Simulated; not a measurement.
## Run report: SnPH₇S, molecular dynamics (part 1 of 3)

The run: molecular dynamics of SnPH₇S. Method and program: RHF/def2-SVP.

It belongs to a series of runs on one base structure; here: dynamics from the highest image of the converged band. Figures and captions count atoms from 1; the log counts them from 0 in places.

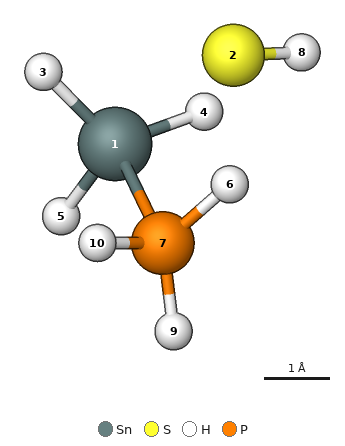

Figure 1. The starting structure (ball-and-stick view, seen at a tilt; atoms are numbered from 1 in the order of the input). Sticks mark near contacts. Bond lengths as drawn: H–P 1.40 to 1.49 Å, H–S 1.34 Å, H–Sn 1.69 to 1.73 Å and P–Sn 2.59 Å.

**Input file**
```yaml
crystal:
  periodic: [false, false, false]
  atoms:
    - { symbol: Sn, position_ang: [-1.430376, 0.124675, 0.072983] }
    - { symbol: S, position_ang: [1.136725, -1.802539, 1.120946] }
    - { symbol: H, position_ang: [-1.933631, -1.368441, -0.531582] }
    - { symbol: H, position_ang: [-1.408571, 0.425053, 1.735216] }
    - { symbol: H, position_ang: [-2.369153, 1.362595, -0.680443] }
    - { symbol: H, position_ang: [1.693664, -0.137765, 0.141435] }
    - { symbol: P, position_ang: [0.9221, 0.658858, -0.860931] }
    - { symbol: H, position_ang: [1.105104, -1.19446, 2.313717] }
    - { symbol: H, position_ang: [1.207719, 1.97955, -1.252104] }
    - { symbol: H, position_ang: [1.07642, -0.047524, -2.059135] }
basis:
  gaussian: { orbitals: def2-SVP }
hamiltonian:
  xc: hf
md:
  timestep: 0.5
  n_steps: 200
  ensemble: nve
  temperature: 300.0
  initial_velocities: maxwell_boltzmann
  seed: 5413
```

Run on 2 threads of Intel Xeon @ 2.50GHz (Skylake/Cascade Lake), 16 GiB of memory available, shared host.

Command:
```bash
dft run input.yaml --threads 2 --pin off --max-ram 3072MiB --backend cpu --events-out ev --progress --plain --runs-dir out
```

**Output**
```
Engine: dft, x86_64-unknown-linux-gnu
Functional definition: HF
  exchange = exact_x
  correlation = 0
1105 factors; integrals over basis functions are off by at most 3.5e-4 eV
mean field evaluation 1: about -25994.3747 eV, gradient 2.2e1 eV
mean field evaluation 2: about -25994.3792 eV, gradient 2.2e1 eV
mean field evaluation 4: about -25996.4996 eV, gradient 2.2e0 eV
mean field evaluation 8: about -25996.5265 eV, gradient 6.0e-5 eV
mean field -25996.52646966 eV, -955.3547266816 hartree, gradient 8.5e-6 eV, S^2 0.000000; 0 other end points of the search recorded, 0 dependent functions left out
the calculation of the forces begins
reference -25996.52646966 eV, -955.3547266816 hartree; 30, 30 occupied and 67, 67 virtual orbitals, 1105 factors
md step     0: t =     0.00 fs  T =   300.0 K  F+E_penalty+E_count = -25996.52646966 eV  E_kin = 0.310224 eV  conserved = -25996.21624567 eV  (28 SCF iters)
these checks for a lower state are left out or cut short: starts, cluster_reference, orbital_swaps, neighbouring_geometries, increment
1105 factors; integrals over basis functions are off by at most 3.4e-4 eV
mean field evaluation 16: about -25996.5222 eV, gradient 3.7e-5 eV
mean field -25996.52215643 eV, -955.3545681733 hartree, gradient 3.7e-5 eV, S^2 0.000000; 0 other end points of the search recorded, 0 dependent functions left out
the calculation of the forces begins
reference -25996.52215643 eV, -955.3545681733 hartree; 30, 30 occupied and 67, 67 virtual orbitals, 1105 factors
md step     1: t =     0.50 fs  T =   295.9 K  F+E_penalty+E_count = -25996.52215643 eV  E_kin = 0.305982 eV  conserved = -25996.21617459 eV  (25 SCF iters)
[... from here on the SCF iterations and repeated set-up lines of each step are left out, up to the last step ...]
md step     2: t =     1.00 fs  T =   284.2 K  F+E_penalty+E_count = -25996.50993864 eV  E_kin = 0.293924 eV  conserved = -25996.21601420 eV  (25 SCF iters)
md step     3: t =     1.50 fs  T =   267.4 K  F+E_penalty+E_count = -25996.49227482 eV  E_kin = 0.276489 eV  conserved = -25996.21578560 eV  (25 SCF iters)
md step     4: t =     2.00 fs  T =   248.7 K  F+E_penalty+E_count = -25996.47270328 eV  E_kin = 0.257182 eV  conserved = -25996.21552111 eV  (24 SCF iters)
md step     5: t =     2.50 fs  T =   232.2 K  F+E_penalty+E_count = -25996.45533290 eV  E_kin = 0.240074 eV  conserved = -25996.21525866 eV  (24 SCF iters)
md step     6: t =     3.00 fs  T =   221.7 K  F+E_penalty+E_count = -25996.44424979 eV  E_kin = 0.229218 eV  conserved = -25996.21503210 eV  (24 SCF iters)
md step     7: t =     3.50 fs  T =   220.6 K  F+E_penalty+E_count = -25996.44297816 eV  E_kin = 0.228113 eV  conserved = -25996.21486489 eV  (24 SCF iters)
md step     8: t =     4.00 fs  T =   231.5 K  F+E_penalty+E_count = -25996.45412504 eV  E_kin = 0.239365 eV  conserved = -25996.21476042 eV  (24 SCF iters)
md step     9: t =     4.50 fs  T =   255.9 K  F+E_penalty+E_count = -25996.47931769 eV  E_kin = 0.264613 eV  conserved = -25996.21470429 eV  (24 SCF iters)
md step    10: t =     5.00 fs  T =   294.7 K  F+E_penalty+E_count = -25996.51943503 eV  E_kin = 0.304766 eV  conserved = -25996.21466946 eV  (23 SCF iters)
md step    11: t =     5.50 fs  T =   348.5 K  F+E_penalty+E_count = -25996.57504829 eV  E_kin = 0.360421 eV  conserved = -25996.21462704 eV  (23 SCF iters)
md step    12: t =     6.00 fs  T =   418.1 K  F+E_penalty+E_count = -25996.64689580 eV  E_kin = 0.432330 eV  conserved = -25996.21456541 eV  (23 SCF iters)
md step    13: t =     6.50 fs  T =   504.4 K  F+E_penalty+E_count = -25996.73612622 eV  E_kin = 0.521613 eV  conserved = -25996.21451356 eV  (23 SCF iters)
md step    14: t =     7.00 fs  T =   608.6 K  F+E_penalty+E_count = -25996.84395952 eV  E_kin = 0.629383 eV  conserved = -25996.21457691 eV  (22 SCF iters)
md step    15: t =     7.50 fs  T =   730.4 K  F+E_penalty+E_count = -25996.97027303 eV  E_kin = 0.755294 eV  conserved = -25996.21497924 eV  (22 SCF iters)
md step    16: t =     8.00 fs  T =   865.0 K  F+E_penalty+E_count = -25997.11052723 eV  E_kin = 0.894431 eV  conserved = -25996.21609649 eV  (22 SCF iters)
md step    17: t =     8.50 fs  T =   998.2 K  F+E_penalty+E_count = -25997.25066292 eV  E_kin = 1.032254 eV  conserved = -25996.21840897 eV  (22 SCF iters)
md step    18: t =     9.00 fs  T =  1101.2 K  F+E_penalty+E_count = -25997.36093910 eV  E_kin = 1.138721 eV  conserved = -25996.22221761 eV  (22 SCF iters)
md step    19: t =     9.50 fs  T =  1128.0 K  F+E_penalty+E_count = -25997.39334328 eV  E_kin = 1.166447 eV  conserved = -25996.22689590 eV  (22 SCF iters)
md step    20: t =    10.00 fs  T =  1028.9 K  F+E_penalty+E_count = -25997.29372120 eV  E_kin = 1.063953 eV  conserved = -25996.22976859 eV  (21 SCF iters)
md step    21: t =    10.50 fs  T =   790.0 K  F+E_penalty+E_count = -25997.04317076 eV  E_kin = 0.816974 eV  conserved = -25996.22619699 eV  (22 SCF iters)
md step    22: t =    11.00 fs  T =   489.8 K  F+E_penalty+E_count = -25996.72100409 eV  E_kin = 0.506512 eV  conserved = -25996.21449195 eV  (22 SCF iters)
md step    23: t =    11.50 fs  T =   301.0 K  F+E_penalty+E_count = -25996.51471169 eV  E_kin = 0.311234 eV  conserved = -25996.20347743 eV  (22 SCF iters)
md step    24: t =    12.00 fs  T =   368.3 K  F+E_penalty+E_count = -25996.58651614 eV  E_kin = 0.380814 eV  conserved = -25996.20570220 eV  (27 SCF iters)
md step    25: t =    12.50 fs  T =   663.4 K  F+E_penalty+E_count = -25996.90437670 eV  E_kin = 0.685989 eV  conserved = -25996.21838732 eV  (22 SCF iters)
md step    26: t =    13.00 fs  T =  1015.8 K  F+E_penalty+E_count = -25997.27857607 eV  E_kin = 1.050422 eV  conserved = -25996.22815434 eV  (22 SCF iters)
md step    27: t =    13.50 fs  T =  1272.8 K  F+E_penalty+E_count = -25997.54588417 eV  E_kin = 1.316192 eV  conserved = -25996.22969189 eV  (22 SCF iters)
md step    28: t =    14.00 fs  T =  1384.5 K  F+E_penalty+E_count = -25997.65799319 eV  E_kin = 1.431640 eV  conserved = -25996.22635318 eV  (21 SCF iters)
md step    29: t =    14.50 fs  T =  1376.1 K  F+E_penalty+E_count = -25997.64519704 eV  E_kin = 1.422960 eV  conserved = -25996.22223694 eV  (22 SCF iters)
md step    30: t =    15.00 fs  T =  1294.8 K  F+E_penalty+E_count = -25997.55807928 eV  E_kin = 1.338914 eV  conserved = -25996.21916547 eV  (23 SCF iters)
md step    31: t =    15.50 fs  T =  1180.0 K  F+E_penalty+E_count = -25997.43752360 eV  E_kin = 1.220184 eV  conserved = -25996.21733977 eV  (23 SCF iters)
md step    32: t =    16.00 fs  T =  1056.4 K  F+E_penalty+E_count = -25997.30882807 eV  E_kin = 1.092443 eV  conserved = -25996.21638462 eV  (23 SCF iters)
md step    33: t =    16.50 fs  T =   937.8 K  F+E_penalty+E_count = -25997.18563171 eV  E_kin = 0.969748 eV  conserved = -25996.21588391 eV  (23 SCF iters)
md step    34: t =    17.00 fs  T =   831.5 K  F+E_penalty+E_count = -25997.07535092 eV  E_kin = 0.859807 eV  conserved = -25996.21554384 eV  (24 SCF iters)
md step    35: t =    17.50 fs  T =   742.7 K  F+E_penalty+E_count = -25996.98324282 eV  E_kin = 0.768040 eV  conserved = -25996.21520322 eV  (24 SCF iters)
md step    36: t =    18.00 fs  T =   676.8 K  F+E_penalty+E_count = -25996.91468764 eV  E_kin = 0.699885 eV  conserved = -25996.21480301 eV  (24 SCF iters)
md step    37: t =    18.50 fs  T =   639.9 K  F+E_penalty+E_count = -25996.87603754 eV  E_kin = 0.661687 eV  conserved = -25996.21435072 eV  (24 SCF iters)
md step    38: t =    19.00 fs  T =   638.8 K  F+E_penalty+E_count = -25996.87446964 eV  E_kin = 0.660568 eV  conserved = -25996.21390185 eV  (22 SCF iters)
md step    39: t =    19.50 fs  T =   680.4 K  F+E_penalty+E_count = -25996.91712895 eV  E_kin = 0.703578 eV  conserved = -25996.21355126 eV  (23 SCF iters)
md step    40: t =    20.00 fs  T =   770.0 K  F+E_penalty+E_count = -25997.00968843 eV  E_kin = 0.796252 eV  conserved = -25996.21343690 eV  (23 SCF iters)
md step    41: t =    20.50 fs  T =   909.5 K  F+E_penalty+E_count = -25997.15428719 eV  E_kin = 0.940537 eV  conserved = -25996.21374971 eV  (23 SCF iters)
md step    42: t =    21.00 fs  T =  1094.6 K  F+E_penalty+E_count = -25997.34670306 eV  E_kin = 1.131949 eV  conserved = -25996.21475391 eV  (23 SCF iters)
md step    43: t =    21.50 fs  T =  1311.1 K  F+E_penalty+E_count = -25997.57257876 eV  E_kin = 1.355792 eV  conserved = -25996.21678673 eV  (22 SCF iters)
md step    44: t =    22.00 fs  T =  1530.5 K  F+E_penalty+E_count = -25997.80284203 eV  E_kin = 1.582649 eV  conserved = -25996.22019301 eV  (22 SCF iters)
md step    45: t =    22.50 fs  T =  1706.5 K  F+E_penalty+E_count = -25997.98965921 eV  E_kin = 1.764617 eV  conserved = -25996.22504270 eV  (22 SCF iters)
md step    46: t =    23.00 fs  T =  1776.8 K  F+E_penalty+E_count = -25998.06773247 eV  E_kin = 1.837382 eV  conserved = -25996.23035093 eV  (22 SCF iters)
md step    47: t =    23.50 fs  T =  1682.5 K  F+E_penalty+E_count = -25997.97265480 eV  E_kin = 1.739830 eV  conserved = -25996.23282519 eV  (22 SCF iters)
md step    48: t =    24.00 fs  T =  1416.4 K  F+E_penalty+E_count = -25997.69180201 eV  E_kin = 1.464620 eV  conserved = -25996.22718218 eV  (26 SCF iters)
md step    49: t =    24.50 fs  T =  1084.8 K  F+E_penalty+E_count = -25997.33440925 eV  E_kin = 1.121753 eV  conserved = -25996.21265613 eV  (22 SCF iters)
md step    50: t =    25.00 fs  T =   892.9 K  F+E_penalty+E_count = -25997.12474138 eV  E_kin = 0.923307 eV  conserved = -25996.20143469 eV  (22 SCF iters)
md step    51: t =    25.50 fs  T =   983.8 K  F+E_penalty+E_count = -25997.22426634 eV  E_kin = 1.017354 eV  conserved = -25996.20691235 eV  (22 SCF iters)
md step    52: t =    26.00 fs  T =  1289.1 K  F+E_penalty+E_count = -25997.55509380 eV  E_kin = 1.332984 eV  conserved = -25996.22210994 eV  (22 SCF iters)
md step    53: t =    26.50 fs  T =  1604.4 K  F+E_penalty+E_count = -25997.89061717 eV  E_kin = 1.659038 eV  conserved = -25996.23157954 eV  (22 SCF iters)
md step    54: t =    27.00 fs  T =  1777.0 K  F+E_penalty+E_count = -25998.06921980 eV  E_kin = 1.837515 eV  conserved = -25996.23170510 eV  (22 SCF iters)
md step    55: t =    27.50 fs  T =  1775.0 K  F+E_penalty+E_count = -25998.06273224 eV  E_kin = 1.835533 eV  conserved = -25996.22719880 eV  (23 SCF iters)
md step    56: t =    28.00 fs  T =  1642.0 K  F+E_penalty+E_count = -25997.92024055 eV  E_kin = 1.697990 eV  conserved = -25996.22225048 eV  (23 SCF iters)
md step    57: t =    28.50 fs  T =  1439.1 K  F+E_penalty+E_count = -25997.70665175 eV  E_kin = 1.488189 eV  conserved = -25996.21846310 eV  (23 SCF iters)
md step    58: t =    29.00 fs  T =  1217.6 K  F+E_penalty+E_count = -25997.47510486 eV  E_kin = 1.259128 eV  conserved = -25996.21597692 eV  (25 SCF iters)
md step    59: t =    29.50 fs  T =  1012.8 K  F+E_penalty+E_count = -25997.26185995 eV  E_kin = 1.047365 eV  conserved = -25996.21449490 eV  (24 SCF iters)
md step    60: t =    30.00 fs  T =   846.6 K  F+E_penalty+E_count = -25997.08915105 eV  E_kin = 0.875452 eV  conserved = -25996.21369873 eV  (32 SCF iters)
md step    61: t =    30.50 fs  T =   730.9 K  F+E_penalty+E_count = -25996.96921028 eV  E_kin = 0.755858 eV  conserved = -25996.21335243 eV  (32 SCF iters)
md step    62: t =    31.00 fs  T =   671.3 K  F+E_penalty+E_count = -25996.90749936 eV  E_kin = 0.694204 eV  conserved = -25996.21329567 eV  (32 SCF iters)
md step    63: t =    31.50 fs  T =   668.8 K  F+E_penalty+E_count = -25996.90499598 eV  E_kin = 0.691574 eV  conserved = -25996.21342207 eV  (33 SCF iters)
md step    64: t =    32.00 fs  T =   721.5 K  F+E_penalty+E_count = -25996.95974979 eV  E_kin = 0.746082 eV  conserved = -25996.21366823 eV  (32 SCF iters)
md step    65: t =    32.50 fs  T =   825.7 K  F+E_penalty+E_count = -25997.06783194 eV  E_kin = 0.853816 eV  conserved = -25996.21401631 eV  (32 SCF iters)
md step    66: t =    33.00 fs  T =   975.9 K  F+E_penalty+E_count = -25997.22362751 eV  E_kin = 1.009120 eV  conserved = -25996.21450721 eV  (32 SCF iters)
md step    67: t =    33.50 fs  T =  1164.3 K  F+E_penalty+E_count = -25997.41928074 eV  E_kin = 1.204021 eV  conserved = -25996.21526014 eV  (32 SCF iters)
md step    68: t =    34.00 fs  T =  1379.5 K  F+E_penalty+E_count = -25997.64302752 eV  E_kin = 1.426533 eV  conserved = -25996.21649426 eV  (29 SCF iters)
md step    69: t =    34.50 fs  T =  1603.0 K  F+E_penalty+E_count = -25997.87618107 eV  E_kin = 1.657649 eV  conserved = -25996.21853229 eV  (22 SCF iters)
md step    70: t =    35.00 fs  T =  1805.7 K  F+E_penalty+E_count = -25998.08891109 eV  E_kin = 1.867191 eV  conserved = -25996.22172052 eV  (22 SCF iters)
md step    71: t =    35.50 fs  T =  1944.0 K  F+E_penalty+E_count = -25998.23637802 eV  E_kin = 2.010278 eV  conserved = -25996.22610044 eV  (22 SCF iters)
md step    72: t =    36.00 fs  T =  1963.2 K  F+E_penalty+E_count = -25998.26065838 eV  E_kin = 2.030099 eV  conserved = -25996.23055933 eV  (22 SCF iters)
md step    73: t =    36.50 fs  T =  1817.3 K  F+E_penalty+E_count = -25998.11089895 eV  E_kin = 1.879257 eV  conserved = -25996.23164201 eV  (22 SCF iters)
md step    74: t =    37.00 fs  T =  1519.3 K  F+E_penalty+E_count = -25997.79550993 eV  E_kin = 1.571074 eV  conserved = -25996.22443628 eV  (22 SCF iters)
md step    75: t =    37.50 fs  T =  1194.5 K  F+E_penalty+E_count = -25997.44492710 eV  E_kin = 1.235209 eV  conserved = -25996.20971826 eV  (22 SCF iters)
md step    76: t =    38.00 fs  T =  1047.0 K  F+E_penalty+E_count = -25997.28332644 eV  E_kin = 1.082729 eV  conserved = -25996.20059719 eV  (22 SCF iters)
md step    77: t =    38.50 fs  T =  1192.8 K  F+E_penalty+E_count = -25997.44148371 eV  E_kin = 1.233406 eV  conserved = -25996.20807722 eV  (22 SCF iters)
md step    78: t =    39.00 fs  T =  1536.9 K  F+E_penalty+E_count = -25997.81235128 eV  E_kin = 1.589280 eV  conserved = -25996.22307085 eV  (22 SCF iters)
md step    79: t =    39.50 fs  T =  1874.4 K  F+E_penalty+E_count = -25998.16975574 eV  E_kin = 1.938287 eV  conserved = -25996.23146912 eV  (34 SCF iters)
md step    80: t =    40.00 fs  T =  2065.2 K  F+E_penalty+E_count = -25998.36669144 eV  E_kin = 2.135550 eV  conserved = -25996.23114158 eV  (34 SCF iters)
md step    81: t =    40.50 fs  T =  2084.8 K  F+E_penalty+E_count = -25998.38268032 eV  E_kin = 2.155858 eV  conserved = -25996.22682200 eV  (34 SCF iters)
md step    82: t =    41.00 fs  T =  1975.6 K  F+E_penalty+E_count = -25998.26524220 eV  E_kin = 2.042962 eV  conserved = -25996.22227991 eV  (36 SCF iters)
md step    83: t =    41.50 fs  T =  1793.9 K  F+E_penalty+E_count = -25998.07389366 eV  E_kin = 1.855022 eV  conserved = -25996.21887165 eV  (35 SCF iters)
md step    84: t =    42.00 fs  T =  1585.7 K  F+E_penalty+E_count = -25997.85636354 eV  E_kin = 1.639701 eV  conserved = -25996.21666302 eV  (36 SCF iters)
md step    85: t =    42.50 fs  T =  1382.4 K  F+E_penalty+E_count = -25997.64488222 eV  E_kin = 1.429543 eV  conserved = -25996.21533922 eV  (34 SCF iters)
md step    86: t =    43.00 fs  T =  1203.8 K  F+E_penalty+E_count = -25997.45944469 eV  E_kin = 1.244869 eV  conserved = -25996.21457577 eV  (29 SCF iters)
md step    87: t =    43.50 fs  T =  1061.7 K  F+E_penalty+E_count = -25997.31199360 eV  E_kin = 1.097860 eV  conserved = -25996.21413383 eV  (29 SCF iters)
md step    88: t =    44.00 fs  T =   963.0 K  F+E_penalty+E_count = -25997.20969158 eV  E_kin = 0.995827 eV  conserved = -25996.21386449 eV  (28 SCF iters)
md step    89: t =    44.50 fs  T =   912.2 K  F+E_penalty+E_count = -25997.15702625 eV  E_kin = 0.943335 eV  conserved = -25996.21369141 eV  (28 SCF iters)
md step    90: t =    45.00 fs  T =   912.2 K  F+E_penalty+E_count = -25997.15689132 eV  E_kin = 0.943291 eV  conserved = -25996.21359997 eV  (37 SCF iters)
md step    91: t =    45.50 fs  T =   964.3 K  F+E_penalty+E_count = -25997.21077211 eV  E_kin = 0.997137 eV  conserved = -25996.21363552 eV  (28 SCF iters)
md step    92: t =    46.00 fs  T =  1067.8 K  F+E_penalty+E_count = -25997.31806088 eV  E_kin = 1.104152 eV  conserved = -25996.21390924 eV  (29 SCF iters)
md step    93: t =    46.50 fs  T =  1218.3 K  F+E_penalty+E_count = -25997.47442750 eV  E_kin = 1.259817 eV  conserved = -25996.21461031 eV  (29 SCF iters)
md step    94: t =    47.00 fs  T =  1405.2 K  F+E_penalty+E_count = -25997.66910938 eV  E_kin = 1.453091 eV  conserved = -25996.21601809 eV  (30 SCF iters)
md step    95: t =    47.50 fs  T =  1607.8 K  F+E_penalty+E_count = -25997.88104899 eV  E_kin = 1.662558 eV  conserved = -25996.21849139 eV  (36 SCF iters)
md step    96: t =    48.00 fs  T =  1790.9 K  F+E_penalty+E_count = -25998.07430526 eV  E_kin = 1.851961 eV  conserved = -25996.22234392 eV  (36 SCF iters)
md step    97: t =    48.50 fs  T =  1902.8 K  F+E_penalty+E_count = -25998.19505446 eV  E_kin = 1.967655 eV  conserved = -25996.22739926 eV  (35 SCF iters)
md step    98: t =    49.00 fs  T =  1881.3 K  F+E_penalty+E_count = -25998.17738593 eV  E_kin = 1.945444 eV  conserved = -25996.23194176 eV  (34 SCF iters)
md step    99: t =    49.50 fs  T =  1683.7 K  F+E_penalty+E_count = -25997.97266471 eV  E_kin = 1.741029 eV  conserved = -25996.23163548 eV  (32 SCF iters)
md step   100: t =    50.00 fs  T =  1345.3 K  F+E_penalty+E_count = -25997.61294898 eV  E_kin = 1.391141 eV  conserved = -25996.22180816 eV  (32 SCF iters)
md step   101: t =    50.50 fs  T =  1024.7 K  F+E_penalty+E_count = -25997.26612810 eV  E_kin = 1.059648 eV  conserved = -25996.20648050 eV  (32 SCF iters)
md step   102: t =    51.00 fs  T =   928.6 K  F+E_penalty+E_count = -25997.16152867 eV  E_kin = 0.960234 eV  conserved = -25996.20129513 eV  (32 SCF iters)
md step   103: t =    51.50 fs  T =  1122.4 K  F+E_penalty+E_count = -25997.37336219 eV  E_kin = 1.160685 eV  conserved = -25996.21267732 eV  (31 SCF iters)
md step   104: t =    52.00 fs  T =  1460.2 K  F+E_penalty+E_count = -25997.73687238 eV  E_kin = 1.509925 eV  conserved = -25996.22694775 eV  (31 SCF iters)
md step   105: t =    52.50 fs  T =  1737.9 K  F+E_penalty+E_count = -25998.02940604 eV  E_kin = 1.797092 eV  conserved = -25996.23231449 eV  (31 SCF iters)
md step   106: t =    53.00 fs  T =  1851.3 K  F+E_penalty+E_count = -25998.14419260 eV  E_kin = 1.914366 eV  conserved = -25996.22982668 eV  (31 SCF iters)
md step   107: t =    53.50 fs  T =  1807.1 K  F+E_penalty+E_count = -25998.09341405 eV  E_kin = 1.868685 eV  conserved = -25996.22472889 eV  (36 SCF iters)
```

Timing: the run behind this (10 atoms in its input) took 6.2 min of wall time on 2 threads of Intel Xeon Platinum 8259CL (Skylake/Cascade Lake). The machine was shared, so the time is rough. The program was a development build.
